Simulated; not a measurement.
# Short-range order in SiO₂ glass

A SiO₂ glass at 2.20 g/cm³. 84 atoms were held at 4000 K as a melt, then quenched to 300 K at 100 K/ps, with Guillot and Sator's pair potential (2007) with the boron terms of Wang and co-workers (2018), and the energy was minimised. g(r) compares the number of pairs at each distance with that of a uniform spread of atoms, here smoothed by 0.07 Å.

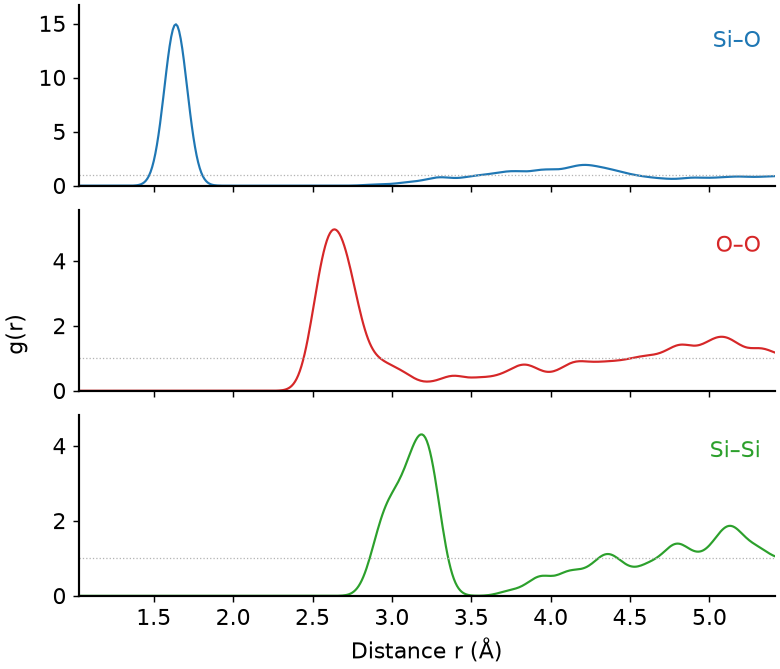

The Si–O bonds average 1.65 Å, with a spread of 0.01 Å, and no Si–O pair lies between 1.69 and 2.87 Å, so neighbours can be counted without a choice of cutoff: every Si atom has four. The first O–O peak is at 2.64 Å, 1.60 times the bond length; in a regular tetrahedron the edge is 1.63 times the distance from the centre to a corner. Beyond 5.4 Å, half the width of the box, the cell's own copies would show.

Unless a measurement is named, the values are calculated.

The run (SCF, PBE, SiO2, 84 atoms, k-mesh 1×1×1, cutoff 420 eV) took 8.8 s on 4 threads of Arm Neoverse V2, shared host.
